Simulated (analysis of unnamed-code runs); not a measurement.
# Configuration-coordinate diagram: V_Si in SiO₂

A Si vacancy (V_Si) in SiO₂ (P4₂/mnm), in a supercell of 96 atoms, PBEsol. The upper curve is the defect before it captures an electron that waits at the conduction-band edge, the lower one after the capture. Points are runs on the straight line between the two relaxed structures, lines harmonic fits. The two panels have one scale, with a break between them.

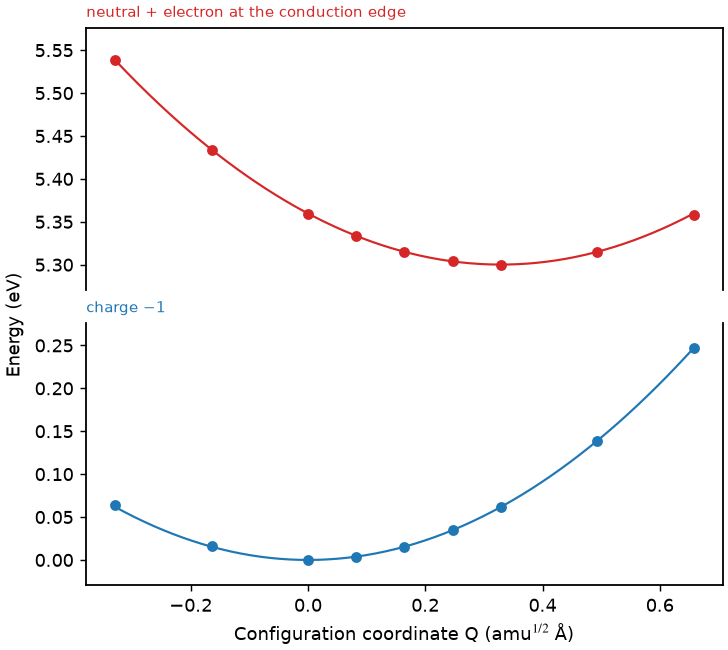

The two minima lie 0.33 amu¹ᐟ² Å apart, and the upper one is 5.30 eV higher. That 5.30 eV is the energy set free when the electron is captured; PBEsol makes gaps too small as a rule, so the true one is probably larger. The curves stay far apart near the minima, so no thermal barrier can be read off; the rate hangs on how far the vibrational states of the two overlap. The curvatures amount to vibrations of 69 meV below and 68 meV above; with the relaxation energies of 0.06 and 0.06 eV this gives Huang–Rhys factors of 0.9 and 0.9. The diagram follows a single effective mode.

Values given without a source come from calculations.

Wall times in the study that this comes from, which may hold more runs than are used here, all on 4 threads of Arm Neoverse V1, shared host:

| run | level | formula | atoms | charge | k-mesh | cutoff | runs | wall time |
| --- | --- | --- | --- | --- | --- | --- | --- | --- |
| relaxation of atoms | PBEsol, spin-polarised | Si31O64 | 95 | -1 | 1×1×1 | 420 eV | 2 | 2.2 to 4.6 min each |
| relaxation of atoms | PBEsol | Si31O64 | 95 | 0 | 1×1×1 | 420 eV | 1 | 56 s |
| relaxation of atoms | PBEsol, spin-polarised | Si31O64 | 95 | 0 | 1×1×1 | 420 eV | 1 | 2.6 min |
| write-host-input (post-processing) | PBEsol | SiO2 | 6 | 0 | – | – | 2 | 0.39 to 0.43 s each |
| relaxation of atoms | PBEsol | SiO2 | 12 | 0 | 2×2×2 | 420 eV | 1 | 1.4 s |
| SCF and fields at the nuclei, from a saved state | PBEsol, spin-polarised | Si31O64 | 95 | -1 | 1×1×1 | 420 eV | 2 | 20 to 36 s each |
| SCF, from a saved state | PBEsol | Si31O64 | 95 | 0 | 1×1×1 | 420 eV | 3 | 13 to 15 s each |
| SCF and fields at the nuclei, from a saved state | PBEsol, spin-polarised | Si31O64 | 95 | 0 | 1×1×1 | 420 eV | 1 | 21 s |
| SCF | PBEsol | SiO2 | 12 | 0 | 2×2×2 | 420 eV | 1 | 0.63 s |
| SCF and bands | PBEsol | SiO2 | 6 | 0 | 7×7×10 | 420 eV | 1 | 2.1 s |
| place-levels (post-processing) | PBEsol | Si31O64 | 95 | 0 | – | – | 1 | 0.53 s |
| SCF, from a saved state | PBEsol, spin-polarised | Si31O64 | 95 | 0 | 1×1×1 | 420 eV | 9 | 10 to 32 s each |
| SCF, from a saved state | PBEsol, spin-polarised | Si31O64 | 95 | -1 | 1×1×1 | 420 eV | 9 | 25 to 46 s each |

Each time is that of one step. Some steps read the files of earlier runs, which need not all be listed here.
